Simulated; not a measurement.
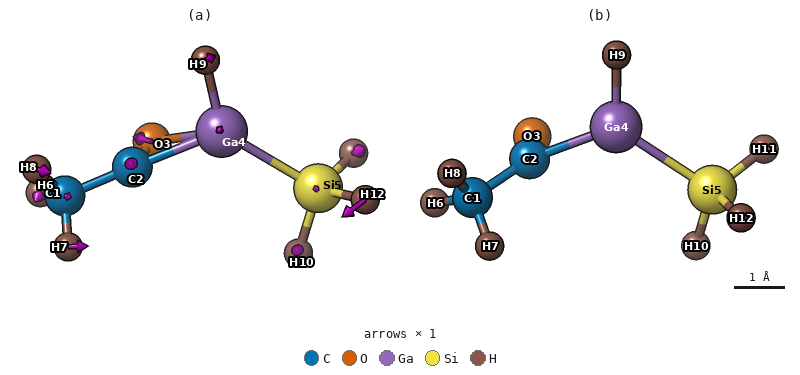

The structure of C$_{2}$H$_{7}$GaOSi before (left) and after (right) a relaxation, at one scale. The purple arrows give the displacements, at their true length.

The picture is a ball-and-stick view, seen at a tilt.

The start comes from GFN2-xTB.

Computed with RKS PBE0-D4/def2-TZVP.

Input
```yaml
crystal:
  periodic: [false, false, false]
  atoms:
    - {symbol: C, position_ang: [-0.531630, -0.335360, 2.466110]}
    - {symbol: C, position_ang: [-0.417320, -0.425420, 0.981340]}
    - {symbol: O, position_ang: [0.408650, -1.255310, 0.493400]}
    - {symbol: Ga, position_ang: [-0.665270, -0.276030, -0.998690]}
    - {symbol: Si, position_ang: [0.933360, 0.909910, -2.328910]}
    - {symbol: H, position_ang: [0.170630, -1.001480, 2.968920]}
    - {symbol: H, position_ang: [-0.363630, 0.697530, 2.771890]}
    - {symbol: H, position_ang: [-1.555250, -0.591740, 2.741670]}
    - {symbol: H, position_ang: [-1.869320, -1.290780, -1.277950]}
    - {symbol: H, position_ang: [1.853850, 1.629860, -1.427710]}
    - {symbol: H, position_ang: [1.738750, 0.025500, -3.189120]}
    - {symbol: H, position_ang: [0.297180, 1.913320, -3.200940]}
basis:
  gaussian: {orbitals: def2-TZVP}
hamiltonian: {xc: pbe0, dispersion: d4}
relax: {f_tol: 0.005, max_steps: 150}
```

Run as
```bash
dft run in.yaml --threads 4 --pin off --events-out ev --progress --plain --max-ram 10444MiB
```

**Summarise the run.**

The energy falls by 21.4 kJ/mol in 27 accepted moves (28 points after the start). The largest force component goes from 1.5 to 0.003 eV/Å. The line search rejected the trial step at point 3 of the run, counted from 0. H12 moves most after the best rigid fit: 0.65 Å. Largest moves by element: H 0.65 Å, O 0.59 Å, C 0.42 Å, Ga 0.19 Å, Si 0.14 Å. Some distances before and after: O3–Ga4 2.083 → 2.498 Å, C2–O3 1.268 → 1.220 Å, Ga4–H9 1.599 → 1.569 Å, Si5–H11 1.473 → 1.489 Å. Bond angles that change, for instance: C1–C2–Ga4 166.1° → 138.2°, O3–C2–Ga4 75.5° → 99.2°, C2–Ga4–H9 102.6° → 115.7°. Cost: 2.1 min on 4 threads of Arm Neoverse V2 (shared host).
